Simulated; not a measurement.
## Phonon calculation, with input and output: LiAg3Cl3

The run: phonon calculation of LiAg3Cl3 (7 atoms in the cell). Method and program: DFT PBE, scalar-relativistic, plane waves, PAW.

The structure was made by a generator, so it may or may not be a known phase. The run did not end well. Figures and captions count atoms from 1; the log counts them from 0 in places.

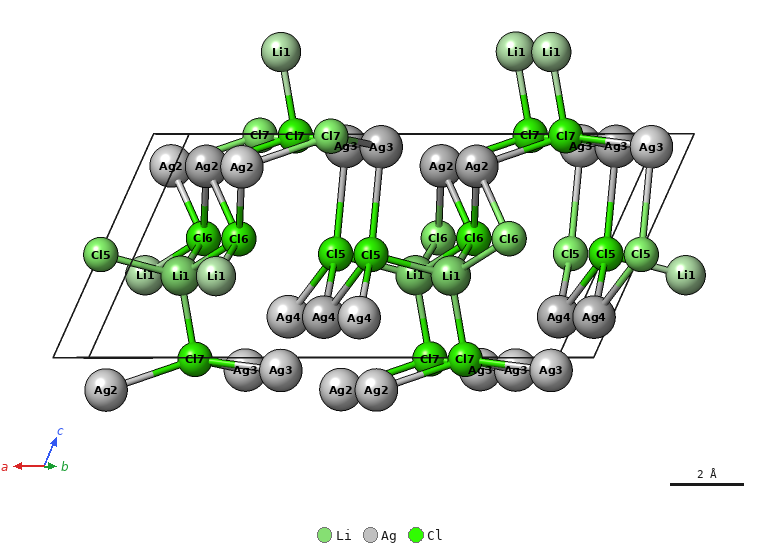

Figure 1. The structure as given in the input (ball-and-stick view of the cell 2 times as large as that of the calculation, set on its symmetry axes, seen at an oblique angle; neighbours outside the cell are drawn fainter; atoms are numbered from 1 in the order of the input). An atom can appear more than once, as a periodic image.

Outcome

```tsv
quantity	value
outcome	stopped at the time limit
space group (tolerance 0.01 Å)	Cm (8)
hardware	4 threads of Intel Xeon (Sapphire Rapids), 64 GiB of memory available, shared host
wall time	36 min (CPU time 2.4 h)
peak memory	5.6 GiB
```

Diagnosis

The run was cut off by its time limit, so the output is incomplete. Results for this metal are sensitive to the k-point mesh. Warnings of the run: the eigensolver left some states unconverged.

Input file
```yaml
crystal:
  lattice:
    - [7.2083915722, -1.7770004156, 0.0088335688]
    - [7.2083915722, 1.7770004156, 0.0088335688]
    - [-2.873397998, 0.0, 6.1330362271]
  atoms:
    - { symbol: Li, position: [0.6443222852, 0.6443222852, 0.6332764177] }
    - { symbol: Ag, position: [0.5984648311, 0.5984648311, 0.1443290335] }
    - { symbol: Ag, position: [0.3918214049, 0.3918214049, 0.0566839328] }
    - { symbol: Ag, position: [0.9647304262, 0.9647304262, 0.8192153993] }
    - { symbol: Cl, position: [0.4674889804, 0.4674889804, 0.538306056] }
    - { symbol: Cl, position: [0.1916217634, 0.1916217634, 0.467118139] }
    - { symbol: Cl, position: [0.7474080978, 0.7474080978, 0.0077710215] }
basis:
  ecutwfc: 420
kpoints:
  mp_grid: { grid: [12, 12, 6] }
hamiltonian:
  xc: pbe
scf:
  occupations: { method: fermi_dirac, width: 0.15 }
output:
  eigenvalues: true
phonons:
  method: dfpt
  eigenvectors: true
  qmesh: [2, 2, 1]
  temperatures: { t_max: 1000, t_step: 100 }
  qpath:
    path:
      - [[0.0, 0.0, 0.0], [-0.26850643, 0.26850643, 0.0]]
      - [[0.26850643, 0.73149357, 0.0], [0.5, 0.5, 0.0], [0.0, 0.0, 0.0], [0.5, 0.5, -0.5], [0.2518372, 0.7481628, -0.5]]
      - [[-0.2518372, 0.2518372, -0.5], [0.0, 0.0, -0.5], [0.0, 0.0, 0.0]]
      - [[0.0, 0.5, -0.5], [0.0, 0.0, 0.0], [0.0, 0.5, 0.0]]
    npoints: 8
```

Run as:
```bash
dft run input.yaml --threads 4 --pin off --max-ram 8192MiB --backend cpu --events-out ev --progress --plain --runs-dir out
```

What the program printed
```
band count auto-derived: 50 (N_el = 81.0; filled up to band 41; 49 by the electrons, moments and atoms)
Engine: dft, x86_64-unknown-linux-gnu
Pseudopotentials: kind: paw
Pseudopotential: Li, paw, valence charge 3, recommended cutoff 420 eV (normal), Li.paw
Pseudopotential: Ag, paw, valence charge 19, recommended cutoff 420 eV (normal), Ag.paw
Pseudopotential: Cl, paw, valence charge 7, recommended cutoff 420 eV (normal), Cl.paw
Functional definition: PBE
  parameter kappa = 0.804
  parameter beta = 0.06672455060314922
  exchange = pbe_x(kappa = kappa, mu = beta*pi^2/3)
  correlation = pbe_c(beta = beta)
Crystal: 7 atoms, lattice volume = 157.210 Å³
Basis set: ecut = 420 eV, 3053 PW (Γ), exchange–correlation on 100×100×96 points (8 copies of the dense FFT grid, shifted against one another)
Bands: 50, of which v1, the nominal top of the filled ones, is band 41 counted from 1 (40 counted from 0)
Symmetry: 2 space group operations
k-points: 242 of 864 (time reversal used)
Non-local potential: Li, projectors of the file, l = 0: 3, l = 1: 2, l = 2: 1
Non-local potential: Ag, projectors of the file, l = 0: 3, l = 1: 2, l = 2: 2, l = 3: 1
Non-local potential: Cl, projectors of the file, l = 0: 2, l = 1: 2, l = 2: 2
PAW form: soft (Blöchl's): semilocal exchange-correlation on the pseudo side does not see the compensation charge
PAW one-centre angular grid: Li, 110 points (default); XC on 64 Gauss nodes
PAW one-centre angular grid: Ag, 590 points (default); XC on 64 Gauss nodes
PAW one-centre angular grid: Cl, 110 points (default); XC on 64 Gauss nodes
Initial density: superposition of atomic densities (neutral atoms: chi_scale 0, normalization atom), corrected by the library's trained network
Initial wavefunctions: pseudopotential atomic-orbital guess
Functional: x = pbe(κ = 0.804, μ = 0.2195149727645171), c = pbe(β = 0.06672455060314922)
SCF iter   1: F=—  HF=-26219.666383 eV  |F-HF|=—  |Δ(HF+E_count)|=         —  Δρ=2.69e-3  dr2=2.55e-2  ethr=1.77e-3  ⟨swp⟩=7.7  Hψ=46908  notcnv=0  defer=27
preconditioner: auto → Kerker (q_TF=auto, 2.443 Å⁻¹)  [metal: Δε(μ)=0.012 eV  Ē_g=10.227 eV  σ=0.150 eV  W_gap=0.02  n_scr=38 (ndim 8)  ℏωp=22.0 eV  f_vac=0.113  D(μ)=0.67/eV (n_scr^D=0)]
SCF iter   2: F=—  HF=-26219.664329 eV  |F-HF|=—  |Δ(HF+E_count)|=   2.05e-3  Δρ=1.43e-3  dr2=1.21e-2  ethr=3.14e-5  ⟨swp⟩=1.5  Hψ=15792  notcnv=0  defer=26
SCF iter   3: F=—  HF=-26219.661826 eV  |F-HF|=—  |Δ(HF+E_count)|=   2.50e-3  Δρ=6.60e-4  dr2=3.28e-3  ethr=1.50e-5  ⟨swp⟩=2.4  Hψ=17549  notcnv=0  defer=26
SCF iter   4: F=—  HF=-26219.660984 eV  |F-HF|=—  |Δ(HF+E_count)|=   8.42e-4  Δρ=3.76e-4  dr2=7.11e-4  ethr=4.05e-6  ⟨swp⟩=2.4  Hψ=17357  notcnv=0  defer=26
SCF iter   5: F=—  HF=-26219.660851 eV  |F-HF|=—  |Δ(HF+E_count)|=   1.33e-4  Δρ=2.14e-4  dr2=1.53e-4  ethr=8.78e-7  ⟨swp⟩=2.2  Hψ=17418  notcnv=0  defer=26
SCF iter   6: F=—  HF=-26219.660868 eV  |F-HF|=—  |Δ(HF+E_count)|=   1.65e-5  Δρ=1.16e-4  dr2=3.04e-5  ethr=1.89e-7  ⟨swp⟩=2.0  Hψ=18135  notcnv=0  defer=26
SCF iter   7: F=—  HF=-26219.660879 eV  |F-HF|=—  |Δ(HF+E_count)|=   1.17e-5  Δρ=5.46e-5  dr2=6.96e-6  ethr=3.76e-8  ⟨swp⟩=2.0  Hψ=19954  notcnv=0  defer=26
SCF iter   8: F=—  HF=-26219.660873 eV  |F-HF|=—  |Δ(HF+E_count)|=   5.99e-6  Δρ=1.79e-5  dr2=1.18e-6  ethr=8.59e-9  ⟨swp⟩=2.0  Hψ=17572  notcnv=0  defer=26
SCF iter   9: F=—  HF=-26219.660874 eV  |F-HF|=—  |Δ(HF+E_count)|=   7.78e-7  Δρ=6.98e-6  dr2=2.33e-7  ethr=1.45e-9  ⟨swp⟩=2.0  Hψ=17491  notcnv=0  defer=26
SCF iter  10: F=—  HF=-26219.660874 eV  |F-HF|=—  |Δ(HF+E_count)|=   9.34e-8  Δρ=2.37e-6  dr2=2.53e-8  ethr=2.88e-10  ⟨swp⟩=2.0  Hψ=17799  notcnv=0  defer=26
SCF iter  11: F=—  HF=-26219.660874 eV  |F-HF|=—  |Δ(HF+E_count)|=   9.78e-9  Δρ=1.18e-6  dr2=5.53e-9  ethr=3.13e-11  ⟨swp⟩=2.0  Hψ=17325  notcnv=0  defer=26
SCF iter  12: F=—  HF=-26219.660874 eV  |F-HF|=—  |Δ(HF+E_count)|=   3.20e-9  Δρ=8.18e-7  dr2=1.67e-9  ethr=6.83e-12  ⟨swp⟩=2.0  Hψ=17542  notcnv=0  defer=26
SCF iter  13: F=—  HF=-26219.660874 eV  |F-HF|=—  |Δ(HF+E_count)|=  1.82e-10  Δρ=4.41e-7  dr2=4.72e-10  ethr=2.07e-12  ⟨swp⟩=2.0  Hψ=19952  notcnv=0  defer=26
SCF iter  14: F=—  HF=-26219.660874 eV  |F-HF|=—  |Δ(HF+E_count)|=  9.46e-11  Δρ=1.62e-7  dr2=7.21e-11  ethr=1.00e-12  ⟨swp⟩=2.3  Hψ=17281  notcnv=0  defer=26
SCF iter  15: F=—  HF=-26219.660874 eV  |F-HF|=—  |Δ(HF+E_count)|=  1.46e-11  Δρ=1.05e-7  dr2=2.36e-11  ethr=1.00e-12  ⟨swp⟩=1.0  Hψ=11591  notcnv=0  defer=26
SCF iter  16: F=-26219.660874 eV  HF=-26219.660874 eV  |F-HF|=7.28e-12  |Δ(HF+E_count)|=  3.64e-12  Δρ=3.07e-8  dr2=2.66e-12  ethr=1.00e-12  ⟨swp⟩=10.9  Hψ=58196  notcnv=0
SCF 1 converged in 16 iterations: F = -26219.660874 eV  dr2 = 2.66e-12
  greatest PAW one-centre occupation: 1.000 electrons in one spin orbital (limit 2), on the Ag atom at site 3 (counted from 0), in its partial waves of l = 0
```

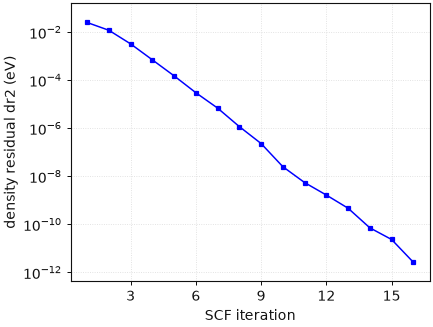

Figure 2. Convergence of the self-consistent field: density residual dr2 against the SCF iteration. The run ended after 16 iterations.

```
phonons: the bands overlap, so this run is a metal and interpolates without the dipole-dipole term. If the crystal is really an insulator or semiconductor, its LO-TO splitting is missing
NSCF: frozen V_eff on 242 k-points
WARN: eigensolver did not converge (k=98): 1 band(s) unlocked after 20 sweeps at ethr=2.86e-12 eV (storage-precision floor; scheduled 1.00e-12 eV) (lowest unlocked band 49, counted from 0; max residual 4.07e-6 eV among the unlocked bands, 4.07e-6 eV over every band; other slots of this pass that fall short are told together in one closing line; warning suppressed until the next SCF loop or pass starts)
NSCF: frozen V_eff on 242 k-points
DFPT response loops at q = (0, 0, 0) (fractional): preconditioner auto → Kerker (q_TF=auto, 2.443 Å⁻¹) (partly filled bands, converged f_vac=0.109); β = 1.00, the filter's whole step (`scf.mixing.beta` (0.50) is not read by the response loops under this deck's `scf.mixing.preconditioner`; to damp them name `kerker` or `kerker_dos`, under which they read `scf.mixing.beta`, and type it under 1.00, their step now; both keys bind the ground state too); Broyden in place of MSR1
NSCF: frozen V_eff on 872 k-points
DFPT response loops at q = (0, -0.5, 0) (fractional): mixed as the last ones told, above
phonons.qmesh, q = [0.0000, -0.5000, 0.0000]: its response loops start from zero, take more passes and end by a threshold: the memory limit or budget leaves too little room for the subspace of the ground state's own states beside the solves, or none could be made (phonons.method)
```
